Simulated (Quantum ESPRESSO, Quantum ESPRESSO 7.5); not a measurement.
**In2Te2, 1 layer, stepped through the field along the normal**

Wanted: a table for In2Te2, 1 layer against the field along the normal, and what can be fitted to it.

Method: plane-wave DFT, PBE, GBRV ultrasoft pseudopotentials (geometry by pw.x at PBE-D3(BJ), GBRV ultrasoft), in Quantum ESPRESSO 7.5.

## Step 1: Set-up

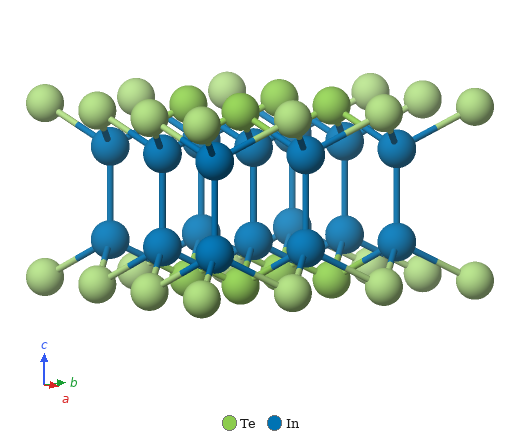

The starting structure, seen from the side, with the c axis up (tellurium green, indium blue). 2×2×1 cells are drawn. Some periodic images of atoms are drawn too.

The cell holds 4 atoms: 2 Te and 2 In. Cell: a = 4.415 Å, b = 4.415 Å, c = 22.299 Å, α = 90.0°, β = 90.0°, γ = 120.0°. It derives from In2Te2. Vacuum lies along c.

Set-up: Cell and atoms are relaxed without a field with a D3(BJ) correction and then held. Sawtooth field with dipole correction, 17 Å of vacuum in the starting cell, Fermi-Dirac smearing of 0.002 Ry; bands along a path at each field.

Members -0.05, 0.1, -0.1, 0.2, -0.2, 0.3 and -0.3 took the same steps and show in the table alone.

## Step 2: Variable-cell relaxation of the reference

What the set-up leaves free in this member is relaxed.

Contents of ref.relax.in:

```
&control
  prefix = 'ref.relax'
  outdir = './out'
  pseudo_dir = './pseudo'
  nstep = 80
  forc_conv_thr = 0.0004
  calculation = 'vc-relax'
  etot_conv_thr = 1e-06
/
&system
  ibrav = 0
  nat = 4
  ntyp = 2
  ecutwfc = 50
  ecutrho = 250
  vdw_corr = 'grimme-d3'
  dftd3_version = 4
  occupations = 'smearing'
  smearing = 'fd'
  degauss = 0.004
/
&electrons
  conv_thr = 1e-09
  mixing_beta = 0.4
  electron_maxstep = 120
  mixing_mode = 'plain'
/
&ions
/
&cell
  cell_dofree = '2Dxy'
  press_conv_thr = 0.3
/
ATOMIC_SPECIES
  Te  127.6000  te_pbe_v1.uspp.F.UPF
  In  114.8180  in_pbe_v1.4.uspp.F.UPF
CELL_PARAMETERS angstrom
  4.41480000000000 0.00000000000000 0.00000000000000
  -2.20740000000000 3.82332895262754 0.00000000000000
  0.00000000000000 0.00000000000000 22.29933350320773
ATOMIC_POSITIONS crystal
  Te  0.333333333300 0.666666666700 0.381177311814
  In  0.000000000000 0.000000000000 0.436320966732
  In  0.000000000000 0.000000000000 0.563679033268
  Te  0.333333333300 0.666666666700 0.618822688186
K_POINTS automatic
  6 6 1 0 0 0
```

Launch:

```console
OMP_NUM_THREADS=1 mpirun -n 4 pw.x -nk 2 -in ref.relax.in > ref.relax.out
```

Output:

```text
Program PWSCF v.7.5 starts
[citation notice left out]

     Parallel version (MPI & OpenMP), running on       4 processor cores
     Number of MPI processes:                 4
     Threads/MPI process:                     1

     MPI processes distributed on     1 nodes
[...]
Current dimensions of program PWSCF are:
     Max number of different atomic species (ntypx) = 10
     Max number of k-points (npk) =  40000
     Max angular momentum in pseudopotentials (lmaxx) =  4
     Message from routine setup:
     using ibrav=0 with symmetry is DISCOURAGED, use correct ibrav instead

     K-points division:     npool     =       2
     R & G space division:  proc/nbgrp/npool/nimage =       2
     Subspace diagonalization in iterative solution of the eigenvalue problem:
     a serial algorithm will be used

     Parallelization info
     --------------------
     sticks:   dense  smooth     PW     G-vecs:    dense   smooth      PW
     Min         594     477    135                84676    60697    9279
     Max         595     478    136                84689    60722    9284
     Sum        1189     955    271               169365   121419   18563

     Using Slab Decomposition

     bravais-lattice index     =            0
     lattice parameter (alat)  =       8.3428  a.u.
     unit-cell volume          =    2540.0437 (a.u.)^3
     number of atoms/cell      =            4
     number of atomic types    =            2
     number of electrons       =        38.00
     number of Kohn-Sham states=           23
     kinetic-energy cutoff     =      50.0000  Ry
     charge density cutoff     =     250.0000  Ry
     scf convergence threshold =      1.0E-09
     mixing beta               =       0.4000
     number of iterations used =            8  plain     mixing
     energy convergence thresh.=      1.0E-06
     force convergence thresh. =      4.0E-04
     press convergence thresh. =      3.0E-01
     Exchange-correlation=  SLA  PW   PBX  PBC
                           (   1   4   3   4   0   0   0)
     nstep                     =           80

     celldm(1)=   8.342763  celldm(2)=   0.000000  celldm(3)=   0.000000
     celldm(4)=   0.000000  celldm(5)=   0.000000  celldm(6)=   0.000000

     crystal axes: (cart. coord. in units of alat)
               a(1) = (   1.000000   0.000000   0.000000 )
               a(2) = (  -0.500000   0.866025   0.000000 )
               a(3) = (   0.000000   0.000000   5.051040 )

     reciprocal axes: (cart. coord. in units 2 pi/alat)
               b(1) = (  1.000000  0.577350 -0.000000 )
               b(2) = (  0.000000  1.154701  0.000000 )
               b(3) = (  0.000000 -0.000000  0.197979 )

     PseudoPot. # 1 for Te read from file:
     ./pseudo/te_pbe_v1.uspp.F.UPF
     Pseudo is Ultrasoft + core correction, Zval =  6.0
     Generated by new atomic code, or converted to UPF format
     Using radial grid of  891 points,  5 beta functions with:
                l(1) =   0
                l(2) =   0
                l(3) =   1
                l(4) =   1
                l(5) =   2
     Q(r) pseudized with  6 coefficients,  rinner =    1.800   1.800   1.800
                                                       1.800   1.800

     PseudoPot. # 2 for In read from file:
     ./pseudo/in_pbe_v1.4.uspp.F.UPF
     Pseudo is Ultrasoft + core correction, Zval = 13.0
     Generated by new atomic code, or converted to UPF format
     Using radial grid of  889 points,  6 beta functions with:
                l(1) =   0
                l(2) =   0
                l(3) =   1
                l(4) =   1
                l(5) =   2
                l(6) =   2
     Q(r) pseudized with  6 coefficients,  rinner =    1.400   1.400   1.400
                                                       1.400   1.400

     atomic species   valence    mass     pseudopotential
     Te                6.00   127.60000     Te( 1.00)
     In               13.00   114.81800     In( 1.00)

     12 Sym. Ops. (no inversion) found

   Cartesian axes

     site n.     atom                  positions (alat units)
         1        Te     tau(   1) = (  -0.0000000   0.5773503   1.9253420  )
         2        In     tau(   2) = (   0.0000000   0.0000000   2.2038749  )
         3        In     tau(   3) = (   0.0000000   0.0000000   2.8471656  )
         4        Te     tau(   4) = (  -0.0000000   0.5773503   3.1256984  )

     --------------------------------------------
     DFT-D3 Dispersion Correction (3-body terms):
     --------------------------------------------
       Reference C6 values for interpolation:

         atom   Coordination number   C6
         In         0.000          1515.48
         In         0.963          1357.98
         In         1.938           855.83
         In         2.935           621.66
         Te         0.000           851.07
         Te         0.981           850.20
         Te         1.964           837.16

       Values used:

         atom   Coordination number  R0_AB[au]  C6      C8
         Te         2.986            3.676    837.16  84978.06
         In         4.025            4.027    621.66  91928.95
         In         4.025            4.027    621.66  91928.95
         Te         2.986            3.676    837.16  84978.06

         Molecular C6 ( Ry / a.u.^6 ) =     11604.84

     number of k points=     7  Fermi-Dirac smearing, width (Ry)=  0.0040
                       cart. coord. in units 2pi/alat
        k(    1) = (   0.0000000   0.0000000   0.0000000), wk =   0.0555556
        k(    2) = (   0.0000000   0.1924501   0.0000000), wk =   0.3333333
        k(    3) = (   0.0000000   0.3849002   0.0000000), wk =   0.3333333
        k(    4) = (   0.0000000  -0.5773503   0.0000000), wk =   0.1666667
        k(    5) = (   0.1666667   0.2886751   0.0000000), wk =   0.3333333
        k(    6) = (   0.1666667   0.4811252   0.0000000), wk =   0.6666667
        k(    7) = (   0.3333333   0.5773503   0.0000000), wk =   0.1111111

     Dense  grid:   169365 G-vectors     FFT dimensions: (  45,  45, 216)

     Smooth grid:   121419 G-vectors     FFT dimensions: (  40,  40, 192)

     Estimated max dynamical RAM per process >     208.36 MB

     Estimated total dynamical RAM >     792.08 MB

     Initial potential from superposition of free atoms

     starting charge      34.9996, renormalised to      38.0000

     negative rho (up, down):  6.127E-04 0.000E+00
     Starting wfcs are   26 randomized atomic wfcs

     total cpu time spent up to now is        1.4 secs

     per-process dynamical memory:    81.1 Mb

     Self-consistent Calculation
[...]
!    total energy              =    -320.12187165 Ry
[...]
Total force =     0.011597     Total SCF correction =     0.000008
[...]
number of bfgs steps    =   3
[...]
new trust radius        =       0.0151354691 bohr
[...]
!    total energy              =    -320.12212902 Ry
[...]
Total force =     0.012166     Total SCF correction =     0.000051
[...]
number of bfgs steps    =   4
[...]
WARNING: bfgs curvature condition failed, Theta= 0.922
     new trust radius        =       0.0166490161 bohr
[...]
!    total energy              =    -320.12245310 Ry
[...]
Total force =     0.011991     Total SCF correction =     0.000027
[...]
number of bfgs steps    =   5
[...]
new trust radius        =       0.0249735241 bohr
[...]
!    total energy              =    -320.12295227 Ry
[...]
Total force =     0.010880     Total SCF correction =     0.000016
[...]
number of bfgs steps    =   6
[...]
new trust radius        =       0.0374602861 bohr
[...]
!    total energy              =    -320.12362377 Ry
[...]
Total force =     0.008541     Total SCF correction =     0.000046
[...]
number of bfgs steps    =   7
[...]
new trust radius        =       0.0561904292 bohr
[...]
!    total energy              =    -320.12434833 Ry
[...]
Total force =     0.004810     Total SCF correction =     0.000005
[...]
number of bfgs steps    =   8
[...]
new trust radius        =       0.0622377654 bohr
[...]
!    total energy              =    -320.12467321 Ry
[...]
Total force =     0.003204     Total SCF correction =     0.000003
[...]
number of bfgs steps    =   9
[...]
new trust radius        =       0.0056090879 bohr
[...]
!    total energy              =    -320.12469749 Ry
[...]
Total force =     0.002948     Total SCF correction =     0.000004
[...]
number of bfgs steps    =  10
[...]
new trust radius        =       0.0061699967 bohr
[...]
!    total energy              =    -320.12472977 Ry
[...]
Total force =     0.002846     Total SCF correction =     0.000024
[...]
number of bfgs steps    =  11
[...]
new trust radius        =       0.0092549951 bohr
[...]
!    total energy              =    -320.12476823 Ry
[...]
Total force =     0.002853     Total SCF correction =     0.000004
[...]
number of bfgs steps    =  12
[...]
new trust radius        =       0.0138824927 bohr
[...]
Self-consistent Calculation

     iteration #  1     ecut=    50.00 Ry     beta= 0.40
     Davidson diagonalization with overlap
     ethr =  1.00E-06,  avg # of iterations =  5.0

     negative rho (up, down):  3.985E-04 0.000E+00

     total cpu time spent up to now is      135.2 secs

     total energy              =    -320.12477818 Ry
     estimated scf accuracy    <       0.00006220 Ry

[...]
iteration #  8     ecut=    50.00 Ry     beta= 0.40
[...]
negative rho (up, down):  3.967E-04 0.000E+00

[...]
End of self-consistent calculation

          k = 0.0000 0.0000 0.0000 ( 15263 PWs)   bands (ev):

   -15.4579 -15.2861 -15.2861 -15.2017 -15.2017 -15.1894 -15.1894 -15.0381
   -15.0381 -14.9277 -12.2436 -12.1225  -6.3497  -4.1810  -1.5360  -1.5360
    -1.4245  -1.4245  -1.3106   0.3259   1.1997   2.6606   2.6606

          k =-0.0000 0.1969 0.0000 ( 15206 PWs)   bands (ev):

   -15.4534 -15.3102 -15.2863 -15.2078 -15.2055 -15.1924 -15.1796 -15.0515
   -15.0396 -14.9145 -12.0316 -11.9177  -6.2901  -4.3335  -2.7880  -2.5275
    -1.8777  -1.7258  -1.2790   1.1174   1.5472   2.6661   2.9807

          k =-0.0000 0.3937 0.0000 ( 15148 PWs)   bands (ev):

   -15.4448 -15.3556 -15.2879 -15.2456 -15.2126 -15.1726 -15.1599 -15.0691
   -15.0425 -14.8929 -11.5262 -11.4385  -6.4811  -5.3240  -3.7557  -2.8220
    -2.4114  -2.2102  -1.7272   0.7665   0.9332   2.7735   2.8298

          k = 0.0000-0.5906 0.0000 ( 15182 PWs)   bands (ev):

   -15.4405 -15.3772 -15.2890 -15.2644 -15.2160 -15.1622 -15.1499 -15.0755
   -15.0440 -14.8832 -11.2059 -11.1433  -6.8466  -5.9667  -3.6588  -2.6329
    -2.6305  -2.4144  -2.2960   0.3607   0.9163   2.4385   2.4731

          k = 0.1705 0.2953 0.0000 ( 15221 PWs)   bands (ev):

   -15.4467 -15.3428 -15.2894 -15.2340 -15.2079 -15.1808 -15.1673 -15.0636
   -15.0431 -14.8982 -11.6675 -11.5709  -6.3490  -4.9470  -3.4773  -2.7805
    -2.7426  -2.4779  -1.4660   1.3785   1.6868   2.4094   3.2796

          k = 0.1705 0.4922 0.0000 ( 15146 PWs)   bands (ev):

   -15.4392 -15.3730 -15.2941 -15.2595 -15.2088 -15.1702 -15.1560 -15.0698
   -15.0479 -14.8841 -11.2162 -11.1516  -6.7170  -5.7674  -3.7052  -3.1874
    -3.1673  -2.5017  -2.1009   0.9934   1.3741   2.4877   3.2064

[...]
the Fermi energy is    -0.4498 ev

!    total energy              =    -320.12480207 Ry
     estimated scf accuracy    <          4.5E-11 Ry
     smearing contrib. (-TS)   =      -0.00000001 Ry
     internal energy E=F+TS    =    -320.12480206 Ry

     The total energy is F=E-TS. E is the sum of the following terms:
     one-electron contribution =   -1162.06626247 Ry
     hartree contribution      =     595.40481679 Ry
     xc contribution           =    -104.41713397 Ry
     ewald contribution        =     351.02280228 Ry
     DFT-D3 Dispersion         =      -0.06902469 Ry

     convergence has been achieved in   8 iterations

     negative rho (up, down):  3.967E-04 0.000E+00

     Forces acting on atoms (cartesian axes, Ry/au):

     atom    1 type  1   force =    -0.00000000    0.00000000   -0.00041407
     atom    2 type  2   force =     0.00000000    0.00000000    0.00167442
     atom    3 type  2   force =     0.00000000    0.00000000   -0.00167442
     atom    4 type  1   force =    -0.00000000    0.00000000    0.00041407

     Total force =     0.002439     Total SCF correction =     0.000046

     Computing stress (Cartesian axis) and pressure

     negative rho (up, down):  3.967E-04 0.000E+00
          total   stress  (Ry/bohr**3)                   (kbar)     P=       -0.11
   0.00000022  -0.00000000  -0.00000000            0.03       -0.00       -0.00
  -0.00000000   0.00000022   0.00000000           -0.00        0.03        0.00
   0.00000000   0.00000000  -0.00000263            0.00        0.00       -0.39

     Energy error            =      3.4E-05 Ry
     Gradient error          =      1.7E-03 Ry/Bohr
     Cell gradient error     =      3.2E-02 kbar

     number of scf cycles    =  14
     number of bfgs steps    =  13

     enthalpy           old  =    -320.1247682250 Ry
     enthalpy           new  =    -320.1248020748 Ry

     CASE: enthalpy          _new < enthalpy          _old

     new trust radius        =       0.0042313339 bohr
     new conv_thr            =            4.2E-11 Ry

     new unit-cell volume =   2425.38159 a.u.^3 (   359.40447 Ang^3 )
     density =      2.24006 g/cm^3

CELL_PARAMETERS (angstrom)
   4.314003378   0.000000000   0.000000000
  -2.157001689   3.736036517   0.000000000
   0.000000000   0.000000000  22.299333503

ATOMIC_POSITIONS (crystal)
Te               0.3333333333
```

Elapsed: 3.1 min, on 4 MPI ranks of AMD EPYC 9B45 (Zen 5), shared host; peak memory 0.97 GiB.

The steps of the relaxation:

```tsv
step	energy less that of the first step (eV)	largest force (eV/Å)	volume (Å³)
1	0.0000	0.7826	376.40
2	-0.0341	0.5025	376.63
3	-0.0585	0.3018	376.61
4	-0.0685	0.1554	376.06
5	-0.0720	0.1917	375.40
6	-0.0764	0.2007	374.53
7	-0.0832	0.1895	373.06
8	-0.0923	0.1538	370.67
9	-0.1022	0.0845	366.84
10	-0.1066	0.0578	362.27
11	-0.1069	0.0469	361.86
12	-0.1073	0.0414	361.40
13	-0.1079	0.0505	360.73
14	-0.1083	0.0431	359.71
15	-0.1084	0.0233	359.40
16	-0.1085	0.0041	359.37
17	-0.1085	0.0004	359.43
18	-0.1078	0.0002	359.43
```

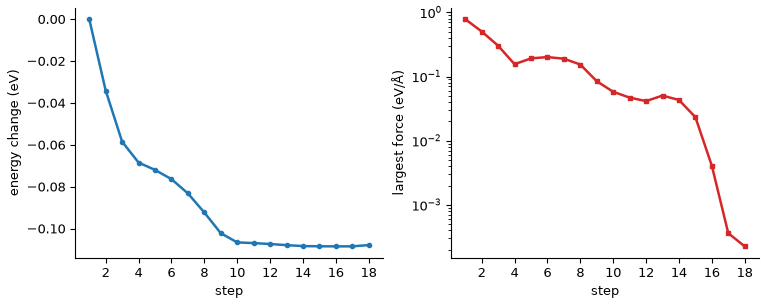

Energy and largest force along the relaxation.

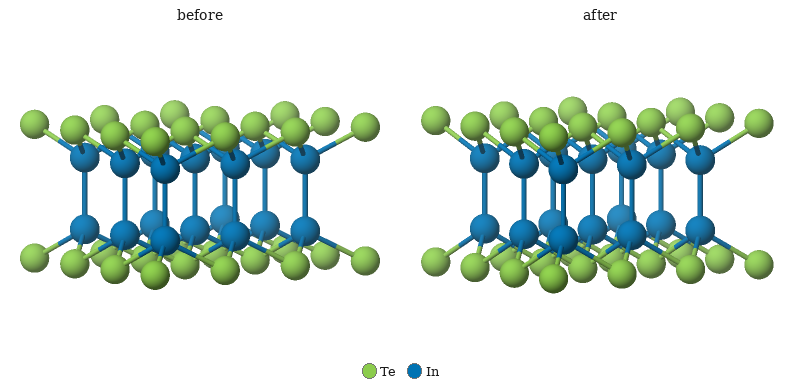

Before and after, at one scale.

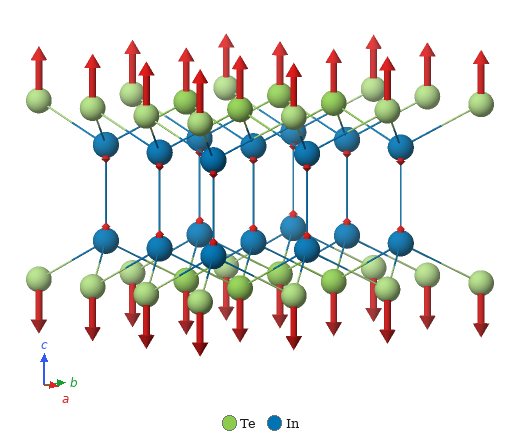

Displacements in the relaxation, exaggerated, measured against the changing cell; the longest in the cell stands for 0.15 Å. 2×2×1 cells are drawn. Some periodic images of atoms are drawn too.

```tsv
cell as run	before	after	change
a (Å)	4.415	4.314	-2.3 %
b (Å)	4.415	4.314	-2.3 %
```

The atoms that moved most (Å, along periodic axes as changes of fractional coordinates times the final cell, across vacuum about the mean position):

```tsv
atom	dx	dy	dz	length
Te4	0.000	0.000	0.151	0.151
Te1	0.000	0.000	-0.151	0.151
In3	0.000	0.000	-0.026	0.026
In2	0.000	0.000	0.026	0.026
```

Final coordinates:

```xyz
4
Lattice="4.3141 0.0000 0.0000 -2.1571 3.7362 0.0000 0.0000 0.0000 22.2993" Properties=species:S:1:pos:R:3
Te    0.0000    2.4908    8.3485
In    0.0000    0.0000    9.7558
In    0.0000    0.0000   12.5435
Te    0.0000    2.4908   13.9508
```

 The last row is no step: it is a fresh SCF in the final cell with a new plane-wave basis, +1 meV from the row before.

Read from the output:

| Property | Result |
| --- | --- |
| free energy | -4355.5193 eV |
| Fermi energy | -0.4474 eV |

[end of part 1 of 4]

[Logs are printed without paths, hosts, clocks, repeated set-up lines and the standing remarks that a program may print on its own settings, such as how far it seeks lower states.]

[Hosts, paths, dates, database ids (printed as entryN), source tags and the programs' standing remarks are cut or masked in the printed files.]

[Maps of the electrostatic potential energy from the unnamed code leave out the sawtooth potential of an applied field or a dipole correction, so their vacuum need not be flat; planar profiles and work functions include it.]
